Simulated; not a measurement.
**B2AsN: Wannier-function calculation**

System: B2AsN (R3m, 4 atoms in the cell).
Method: DFT, PBE, plane waves, PAW, no spin polarisation.

The structure was built on a prototype by a generator; it need not be a known phase. The geometry comes from this level: r2SCAN. It belongs to a series of runs on one base structure; here: plain search. Figures and captions count atoms from 1; the log counts them from 0 in places.

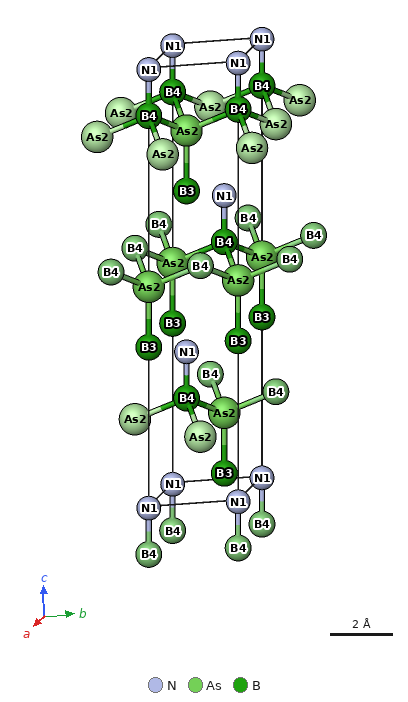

**Figure 1.** The input geometry (ball-and-stick view of the cell 3 times as large as that of the calculation, set on its symmetry axes, seen slightly off an axis; neighbours outside the cell are drawn fainter; atoms are numbered from 1 in the order of the input). An atom can appear more than once, as a periodic image.

## Input
```yaml
crystal:
  lattice:
    - [1.5099626808, 0.8717773602, 4.9512440205]
    - [-1.5099626808, 0.8717773602, 4.9512440205]
    - [0.0, -1.7435547205, 4.9512440205]
  atoms:
    - { symbol: "N", position: [0.0040305252, 0.0040305252, 0.0040305252] }
    - { symbol: As, position: [0.4993684671, 0.4993684671, 0.4993684671] }
    - { symbol: B, position: [0.6371597768, 0.6371597768, 0.6371597768] }
    - { symbol: B, position: [0.1094412309, 0.1094412309, 0.1094412309] }
kpoints:
  mp_grid: { grid: [8, 8, 8] }
  band_path:
    path:
      - [[0.0, 0.0, 0.0], [-0.5, -0.5, -0.5], [-0.5, -0.1873343239711, -0.8126656760289]]
      - [[-0.1873343239711, 0.1873343239711, -0.5], [1.807806027953e-17, -1.726143618118e-17, -0.5], [0.0, 0.0, 0.0], [3.130244032228e-17, 0.3436671619855, -0.3436671619855]]
      - [[-0.3436671619855, 9.220745272547e-18, -0.6563328380145], [-0.5, 9.220745272547e-18, -0.5], [0.0, 0.0, 0.0]]
    npoints: 10
hamiltonian:
  xc: pbe
scf:
  occupations: { method: fermi_dirac, width: 0.02 }
  n_extra_bands: 6
output:
  forces: false
  stress: false
  eigenvalues: true
  wannier:
    kmesh: [6, 6, 6]
    projections: [{ species: "N", l: s, shell: 2 }, { species: "N", l: p, shell: 2 }]
    minimise: true
    write_hr: true
    conv_tol: 1.0e-08
    max_iter: 1000
    stability_check: false
```

## File wannier.win
```
! dft wannier90 interface
! projections by site (counted from 0) and shell: 0 2S, 0 2P
! states of the run's bands (counted from 1): 6-6, combinations of 7-12
! their least projectability: 0.6390
num_bands = 4
num_wann  = 4
num_iter  = 2000
conv_tol = 1e-8
conv_window = 5
guiding_centres = true
write_hr = true

begin unit_cell_cart
Ang
       1.5099626808062045       0.8717773602130844        4.951244020502934
      -1.5099626808062045       0.8717773602130844        4.951244020502934
                      0.0      -1.7435547204761688        4.951244020494131
end unit_cell_cart

begin atoms_frac
N               0.0040305252             0.0040305252             0.0040305252
As              0.4993684671             0.4993684671             0.4993684671
B               0.6371597768             0.6371597768             0.6371597768
B               0.1094412309             0.1094412309             0.1094412309
end atoms_frac

mp_grid = 6 6 6
```

Machine: 4 threads of Arm Neoverse N1, 24 GiB of memory available, shared host.

Run as:
```bash
dft run input.yaml --threads 4 --pin off --max-ram 3686MiB --backend cpu --events-out ev --progress --plain --runs-dir out
```

## What the program printed
```
basis.fft_grid_basis auto: the FFT boxes are laid along the combinations [[1, 0, -1], [0, 1, -1], [0, 0, 1]] of the cell's own vectors, 3.020, 3.020 and 5.249 Å long. The dense box has 24×24×36 points. Along the cell's own vectors, as sized, it would have 36×36×36, 2.25 times as many. Of the 6 symmetry operations that the crystal satisfies within crystal.symmetry.tolerance (time reversal apart; of a slab, those that keep its plane) the dense box along the cell's own vectors carries 6, and the one as laid loses 4 of those. basis.fft_grid_basis: typed keeps the cell's own vectors: state it where this run's energies or levels are differenced outside the engine with another run's, or held beside a run that keeps those vectors.
scf.n_extra_bands = 6 over 13 filled bands (N_el = 26.0): the run solves 19 bands
Engine: dft, aarch64-unknown-linux-gnu
Pseudopotentials: kind: paw
Pseudopotential: N, paw, valence charge 5, recommended cutoff 420 eV (normal), N.paw
Pseudopotential: As, paw, valence charge 15, recommended cutoff 420 eV (normal), As.paw
Pseudopotential: B, paw, valence charge 3, recommended cutoff 420 eV (normal), B.paw
Functional definition: PBE
  parameter kappa = 0.804
  parameter beta = 0.06672455060314922
  exchange = pbe_x(kappa = kappa, mu = beta*pi^2/3)
  correlation = pbe_c(beta = beta)
Crystal: 4 atoms, lattice volume = 39.105 Å³
Basis set: ecut = 420 eV, 761 PW (Γ), FFT grids on a1−a3, a2−a3, a3
Bands: 19, of which v1, the nominal top of the filled ones, is band 13 counted from 1 (12 counted from 0)
Symmetry: 6 space group operations
Space group: R3m (ITA 160), of the structure as read, at distance tolerance 3.4e-5 Å
k-points: 65 of 512 (time reversal used)
Non-local potential: N, projectors of the file, l = 0: 2, l = 1: 2, l = 2: 1
Non-local potential: As, projectors of the file, l = 0: 2, l = 1: 2, l = 2: 3, l = 3: 1
Non-local potential: B, projectors of the file, l = 0: 2, l = 1: 2, l = 2: 1
PAW form: soft (Blöchl's): semilocal exchange-correlation on the pseudo side does not see the compensation charge
PAW one-centre angular grid: N, 110 points (default); XC on 64 Gauss nodes
PAW one-centre angular grid: As, 590 points (default); XC on 64 Gauss nodes
PAW one-centre angular grid: B, 110 points (default); XC on 64 Gauss nodes
Initial density: superposition of atomic densities (neutral atoms: chi_scale 0, normalization atom), corrected by the library's trained network
Initial wavefunctions: pseudopotential atomic-orbital guess
Functional: x = pbe(κ = 0.804, μ = 0.2195149727645171), c = pbe(β = 0.06672455060314922)
SCF iter   1: F=—  HF=-5551.313414 eV  |F-HF|=—  |Δ(HF+E_count)|=         —  Δρ=4.49e-3  dr2=1.83e-2  ethr=1.77e-3  ⟨swp⟩=5.9  Hψ=5979  notcnv=0
preconditioner: auto → none  [insulator: Δε(μ)=0.069 eV  Ē_g=13.347 eV  σ=0.020 eV  W_gap=0.64  n_scr=16 (ndim 8)  ℏωp=23.8 eV  f_vac=0.000  D(μ)=0.20/eV (n_scr^D=0)  ε∞_Penn≈4.2]
SCF iter   2: F=—  HF=-5551.309913 eV  |F-HF|=—  |Δ(HF+E_count)|=   3.50e-3  Δρ=1.85e-3  dr2=1.30e-3  ethr=7.05e-5  ⟨swp⟩=2.7  Hψ=2352  notcnv=0  defer=79
SCF iter   3: F=—  HF=-5551.309921 eV  |F-HF|=—  |Δ(HF+E_count)|=   7.34e-6  Δρ=8.55e-4  dr2=2.28e-4  ethr=4.99e-6  ⟨swp⟩=2.1  Hψ=1842  notcnv=0  defer=79
SCF iter   4: F=—  HF=-5551.310028 eV  |F-HF|=—  |Δ(HF+E_count)|=   1.07e-4  Δρ=3.05e-4  dr2=2.69e-5  ethr=8.78e-7  ⟨swp⟩=2.4  Hψ=1569  notcnv=0  defer=79
SCF iter   5: F=—  HF=-5551.310046 eV  |F-HF|=—  |Δ(HF+E_count)|=   1.88e-5  Δρ=5.03e-5  dr2=7.51e-7  ethr=1.04e-7  ⟨swp⟩=2.0  Hψ=1598  notcnv=0  defer=79
SCF iter   6: F=-5551.310047 eV  HF=-5551.310047 eV  |F-HF|=2.70e-8  |Δ(HF+E_count)|=   4.77e-7  Δρ=7.82e-6  dr2=1.34e-8  ethr=3.85e-10  ⟨swp⟩=6.5  Hψ=4851  notcnv=0
SCF 1 converged in 6 iterations: F = -5551.310047 eV  dr2 = 1.34e-8
  greatest PAW one-centre occupation: 0.999 electrons in one spin orbital (limit 2), on the As atom at site 1 (counted from 0), in its partial waves of l = 2
NSCF: frozen V_eff on 73 k-points
NSCF: frozen V_eff on 34 k-points
the Wannier pass solved 34 of the 216 points of its mesh, and has the states at the others by symmetry: states obtained by the crystal's operations at points that were solved too leave a residual of 2.65e-13 eV (read by the count's bands and the next), within 5.56e-6 eV
SCF converged after 6 iterations
Free energy (F): -5551.310047 eV
Harris-Foulkes:  -5551.310047 eV  (|F-HF|=2.70e-8)
Internal energy: -5551.309809 eV  (E = F + TS)
E sigma→0 (E₀):  -5551.309928 eV
Entropy (-TS):   -0.000238 eV (-0.060 meV/atom)
Fermi energy:    12.858906 eV
--- Per-component energies (eV) ---
  E_band       = -171.858407
  E_kinetic    = 330.941331
  E_local      = -1983.754700  (includes V_loc(G=0)·N_el)
  E_nonlocal   = -602.323406
  E_hartree    = 1054.208510
  E_xc         = -203.821599
  E_vxc        = -232.448744  (∫ρ·V_xc dr)
  E_paw        = -2119.762012  (= ΣΔE_a)
  E_vpaw       = 207.310935  (= ΣTr[D̂ρ^β])
  E_aug_tail   = 0.000094  (compensation charges beyond the density's cutoff)
  E_ewald      = -2026.798026
  E_smearing   = -0.000238  (= −TS)
  E_closure    = 0.000000  (closes the sum)
  Σ components = -5551.310047   (vs F -5551.310047, Δ=0.00e0)
--- Band table (eV; the first three rows and the last of 65) ---
  k-point 0: bands = ["-23.5531", "-23.5515", "-23.5515", "-23.5145", "-23.5145", "-6.7236", "-2.7230", "1.5765", "7.8272", "7.8272", "10.0224", "12.9348", "12.9374", "12.9374", "15.8569", "15.8569", "16.2790", "18.1675", "18.1675"]
  k-point 1: bands = ["-23.5543", "-23.5482", "-23.5477", "-23.5164", "-23.5133", "-6.5047", "-2.5076", "1.8545", "6.7504", "7.5546", "9.6862", "11.1555", "12.0737", "13.7754", "15.7111", "16.5913", "16.6874", "17.8906", "19.1320"]
  k-point 2: bands = ["-23.5587", "-23.5408", "-23.5397", "-23.5196", "-23.5080", "-5.9001", "-1.8922", "2.5986", "4.8979", "6.9913", "7.9130", "9.0156", "10.7748", "14.3862", "15.7411", "17.1791", "17.8802", "18.0517", "20.6998"]
  k-point 64: bands = ["-23.5530", "-23.5515", "-23.5515", "-23.5145", "-23.5145", "-6.3635", "-3.9407", "4.8224", "6.2351", "7.8868", "7.8868", "12.3551", "12.3551", "13.6512", "16.5020", "16.7393", "16.7393", "18.6088", "18.6088"]
Wannier search: line search 1 of at most 1000: gauge-dependent spread (as the search counts it) 1.5305727 Å², largest recent change 5.0e-2 Å² against conv_tol 1.0e-8 Å², 0 stops escaped
Wannier search: line search 100 of at most 1000: gauge-dependent spread (as the search counts it) 0.8747004 Å², largest recent change 4.3e-5 Å² against conv_tol 1.0e-8 Å², 0 stops escaped
Wannier search: line search 200 of at most 1000: gauge-dependent spread (as the search counts it) 0.8741984 Å², largest recent change 2.1e-7 Å² against conv_tol 1.0e-8 Å², 0 stops escaped
```

## Key numbers

| quantity | value |
| --- | --- |
| outcome | converged |
| space group (tolerance 0.01 Å) | R3m (160) |
| electrons treated | 26 |
| free energy | −5551.3100 eV |
| total spread of the Wannier functions | 8.897 Å² |
| Fermi energy | 12.859 eV |
| band gap | none (metallic) |
| wall time | 4.6 s (CPU time 16 s) |
| peak memory | 0.36 GiB |

## Notes

Settings chosen away from the usual ones: plain search.
